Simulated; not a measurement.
Input file:

```
crystal:
  periodic: [false, false, false]
  atoms:
    - {symbol: Ga, position_ang: [0.913368, -1.400471, 1.557109]}
    - {symbol: O, position_ang: [-1.974393, -4.492787, 1.038429]}
    - {symbol: O, position_ang: [0.353405, -3.388556, 2.173989]}
    - {symbol: O, position_ang: [-0.937465, -1.903246, 0.460330]}
    - {symbol: Si, position_ang: [-0.892524, -3.290498, 1.210124]}
    - {symbol: H, position_ang: [-2.706348, -4.341945, 0.424019]}
basis:
  gaussian:
    orbitals: def2-TZVPD
hamiltonian:
  xc: pbe0
output: {forces: true, orbitals: {seedname: orbitals}}
```

Launched as:

```sh
dft run input.yaml --threads 1 --pin off --max-ram 2610MiB --events-out events.jsonl --progress --plain --runs-dir runs
```

Geometry: B3LYP-D3(BJ)/def2-SVP.

Computed with isolated molecule in a Gaussian basis; Kohn-Sham density functional theory, functional PBE0.

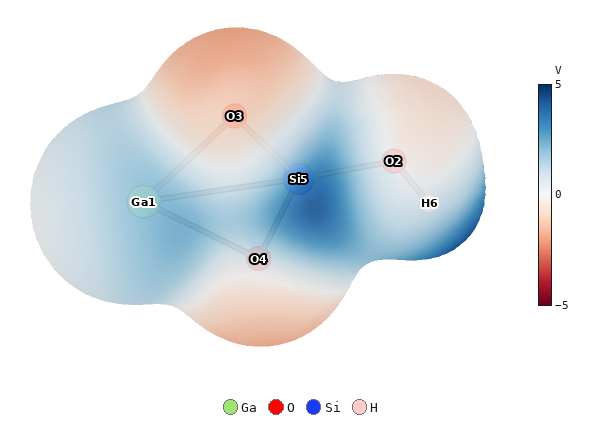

GaHO3Si. The electrostatic potential painted on the density surface at 0.004 e/bohr³, seen at a tilt; red is negative and blue positive.

Describe the electrostatic potential map.

Answer. The most negative region (about −1.9 V, or −44 kcal/mol for a unit charge) lies over O3, the most positive (about +4.5 V, or +104 kcal/mol for a unit charge) over H6. O3 is a likely acceptor of a hydrogen bond.

What dipole moment does the calculation give?

Answer. Its dipole moment is 1.88 D.

Run time: the run behind this (6 atoms in its input) needed 20 s of wall time on one thread of Arm Neoverse V1. The host was shared with other jobs. The program was a development build.
